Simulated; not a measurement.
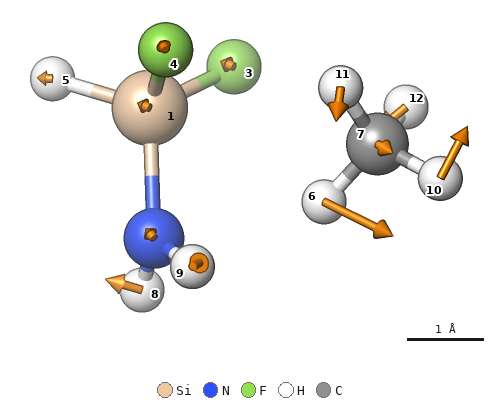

This is a relaxation of CH$_{7}$F$_{2}$NSi. The starting structure is drawn; orange arrows show the displacements, at their true length. The two geometries are superimposed by the best rigid fit.

Style: ball-and-stick. Shown at a tilt.

The run was meant to prepare an end point of a later path (reaction) calculation, from a guessed geometry; whether the relaxed structure still is that end point isn't judged here.

Method: RKS B3LYP-D4/def2-SVP.

The input:
```yaml
crystal:
  periodic: [false, false, false]
  atoms:
    - { symbol: Si, position_ang: [-1.299282, -0.26688, 0.690625] }
    - { symbol: "N", position_ang: [0.184094, -0.657262, 1.564432] }
    - { symbol: F, position_ang: [-1.422301, -0.907792, -0.79019] }
    - { symbol: F, position_ang: [-1.368395, 1.339813, 0.540649] }
    - { symbol: H, position_ang: [-2.487263, -0.756174, 1.41617] }
    - { symbol: H, position_ang: [1.123314, -0.044115, -0.47383] }
    - { symbol: C, position_ang: [0.996778, 0.58017, -1.351822] }
    - { symbol: H, position_ang: [0.417464, -1.610762, 1.821117] }
    - { symbol: H, position_ang: [0.993142, -0.047755, 1.539077] }
    - { symbol: H, position_ang: [1.976211, 0.964111, -1.675833] }
    - { symbol: H, position_ang: [0.336113, 1.42872, -1.122623] }
    - { symbol: H, position_ang: [0.549923, -0.022074, -2.157771] }
basis:
  gaussian: { orbitals: def2-SVP }
hamiltonian:
  xc: b3lyp
  dispersion: d4
relax:
  f_tol: 0.03
  max_steps: 50
output:
  orbitals: {}
```

Command:
```bash
dft run input.yaml --threads 2 --pin off --max-ram 3072MiB --backend cpu --events-out ev --progress --plain --runs-dir out
```

Q: Atoms of which element are displaced furthest, and by how much?

A: Hydrogen: up to 1.17 Å, against 0.31 Å for carbon.

Q: What happened in the run?

A: The largest move after the best rigid fit is that of H6, 1.17 Å. By element the largest moves are H 1.17 Å, C 0.31 Å, F 0.24 Å, Si 0.21 Å, N 0.21 Å. Near-neighbour distances that change, for instance: Si1–N2 1.765 → 1.696 Å, H6–C7 1.085 → 1.100 Å, Si1–F3 1.618 → 1.624 Å. Among the angles between lasting bonds that change: F3–Si1–F4 107.8° → 103.8°, F3–Si1–H5 104.9° → 107.7°. Among other motions, groups turn about Si1–N2 by about 25°. Over 20 accepted moves (25 points after the start) the energy falls by 0.248 eV. The largest force component goes from 1.5 to 0.0098 eV/Å. The line search rejected the trial steps at points 6, 8, 14, 17, 20 of the run, counted from 0. The forces were under the threshold at step 9 (counted from 0), but the run went on from there.

Timing: the B3LYP-D4/def2-SVP relaxation behind this (12 atoms in its input) needed 2 min (wall time) on 2 threads of Arm Neoverse N1, with a peak memory of 0.24 GiB. The host was shared, and the program was a development build.
